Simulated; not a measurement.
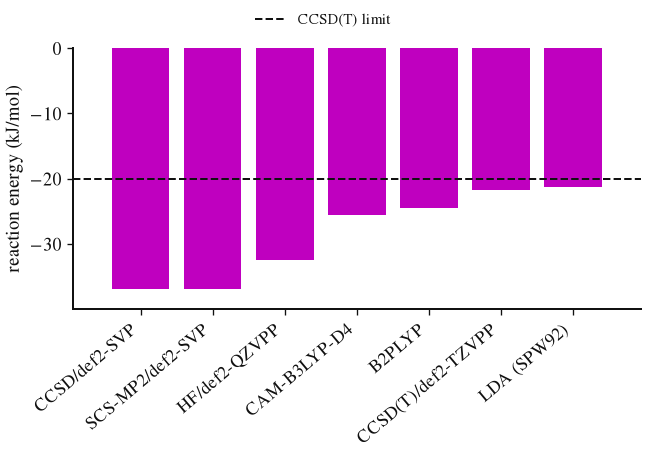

Electronic reaction energy of BHSeF₂ (FB(F)[SeH]) + HCl (Cl) → BClF₂ (FB(F)Cl) + H₂Se ([SeH2]) (SMILES in brackets) at several levels (functionals in def2-TZVPP unless a basis is named), isolated molecules at PBE0-D4 triple-zeta geometries, minima by their frequencies, no zero-point or thermal terms. The line is frozen-core CCSD(T) at the basis limit (MP2 extrapolated from triple and quadruple zeta, plus CCSD(T) less MP2 in a smaller set). B2PLYP holds a correlation term that converges slowly with the basis, so part of the distance to the limit is basis error. No dispersion term is added to B2PLYP. The distance of CCSD/def2-SVP, SCS-MP2/def2-SVP and CCSD(T)/def2-TZVPP to the limit includes basis error.

Q: What do zero-point energy and temperature add?

A: Zero-point change −1.0 kJ/mol; at 298.15 K and 1 bar the CCSD(T) limit plus thermal terms gives an enthalpy of reaction of −21.7 and a free energy of −23.5 kJ/mol (harmonic PBE0-D4 modes, ideal gas).

Q: Give the values.

A:
```tsv
level	kJ/mol	less CCSD(T) limit
CCSD/def2-SVP	−37.0	−17.0
SCS-MP2/def2-SVP	−36.9	−16.9
HF/def2-QZVPP	−32.5	−12.5
CAM-B3LYP-D4	−25.6	−5.6
B2PLYP	−24.4	−4.4
CCSD(T)/def2-TZVPP	−21.7	−1.7
LDA (SPW92)	−21.3	−1.3
CCSD(T) limit	−20.0	0.0
```

Note: no scalar relativity up to krypton; outer-core shells are correlated without core-valence functions, which makes the correlated values less sure.
